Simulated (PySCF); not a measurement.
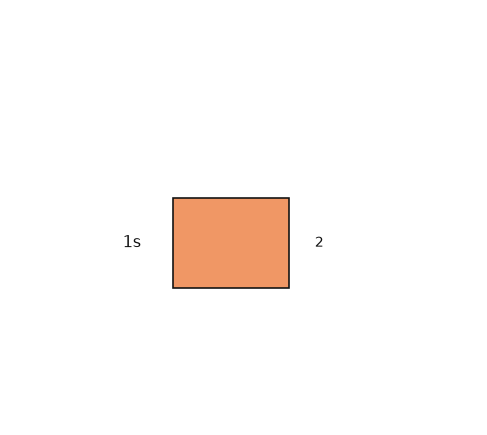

The outer shells of the nominal configuration: a box for each of the 2l + 1 orbitals, shaded by the share of the shell that is filled, with the electron count at the right.

## Atomic calculation for Be²⁺

System: Be²⁺, configuration 1s2, multiplicity 1.
Method: unrestricted BP86, cc-pVDZ, non-relativistic, point nucleus (PySCF).

**The input**
```python
from pyscf import gto, scf, dft, mp, cc
import basis_set_exchange as bse
mol = gto.M(atom="Be 0 0 0", charge=2, spin=0, symmetry="D2h",
            basis=gto.basis.parse(bse.get_basis("cc-pVDZ", elements=["Be"], fmt="nwchem", header=False)))
mf = dft.UKS(mol, xc="B88,P86")
mf.irrep_nelec = {'Ag': (1, 1)}
mf.kernel()
```

The script is an equivalent of what the driver set up; the driver started from orbitals of its own, so the log can be shorter than this script's would be, and it computed the properties (radii, ⟨L²⟩, response) afterwards. It also set what the script leaves out: ang = 6. It held the occupations shell by shell, which the script's counts by irreducible representation don't always enforce.

Launched within a batch (the task file carries these settings):
```bash
OMP_NUM_THREADS=1 python <driver script> TASK.json OUT
```

**Log (extracts)**
```
damping factor = 0
level_shift factor = 0
DIIS = <class 'pyscf.scf.diis.CDIIS'>
diis_start_cycle = 1
diis_space = 10
diis_damp = 0
SCF conv_tol = 1e-09
SCF conv_tol_grad = None
number electrons alpha = 1  beta = 1
XC functionals = B88,P86
    A. D. Becke.,  Phys. Rev. A 38, 3098 (1988)
    J. P. Perdew.,  Phys. Rev. B 33, 8822 (1986)
cycle= 1 E= -13.6477251129337  delta_E= -0.000308  |g|= 0.000997  |ddm|= 0.0483
cycle= 2 E= -13.647725343351  delta_E= -2.3e-07  |g|= 2.8e-05  |ddm|= 0.00123
cycle= 3 E= -13.6477253435333  delta_E= -1.82e-10  |g|= 1.08e-09  |ddm|= 3.33e-05
converged SCF energy = -13.6477253435333  <S^2> = -8.8817842e-16  2S+1 = 1
```

**What the run reported**

| quantity | value |
| --- | --- |
| outcome | converged |
| total energy | −13.647725 hartree |
| kinetic energy | 13.538264 hartree |
| SCF iterations | 3 |
| hardware | 1 thread of Arm Neoverse V2, 23 GiB of memory available, shared host |

**What is odd here**

One thing in this input was made odd on purpose: angular grid far too coarse. The program ran to the end. The state is spherical (⟨L²⟩ = 0), so a coarse angular grid should matter little or not at all here.

The PySCF run behind this took 0.01 s (wall time) on one thread of Arm Neoverse V2. The machine was shared with other jobs.
